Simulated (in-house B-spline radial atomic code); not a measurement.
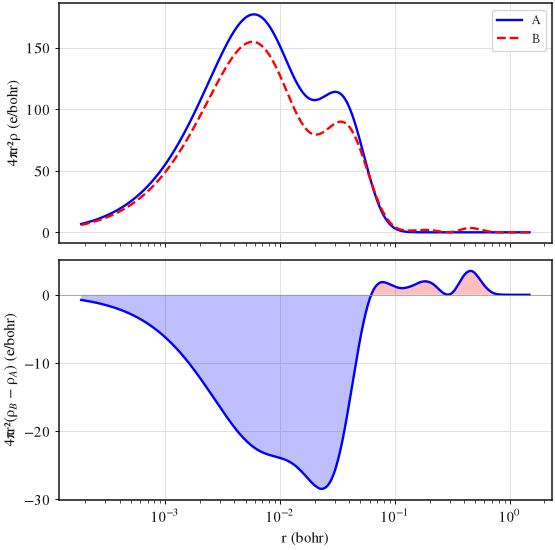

Hs¹⁰¹⁺ (Z = 108, 7 electrons) was computed in two configurations: [He] 2s1 2p3 6g1 (2p3/2: 3, 6g7/2: 1); [He] 2s2 2p3 (2p1/2: 2, 2p3/2: 1). Method: Dirac-Hartree-Fock, average of configuration, Fermi nucleus, basis-set limit; computed with an in-house B-spline radial code.

The plot shows both radial densities and the radial density of run B less that of run A; on the logarithmic r axis, areas aren't charges.

### Assign A and B and describe the change of the density.

A is [He] 2s2 2p3 (2p1/2: 2, 2p3/2: 1); B is [He] 2s1 2p3 6g1 (2p3/2: 3, 6g7/2: 1). B holds 1.1 electrons more than A where the difference is positive (most at r = 0.45 bohr) and 1.1 electrons fewer where it is negative (most at r = 0.023 bohr), with no net change. The energy of B less that of A is 62.26 keV.

Timing: of two timed runs behind this, the shorter took 0.15 s of wall time and the longer 0.21 s, on one thread (processor not recorded).
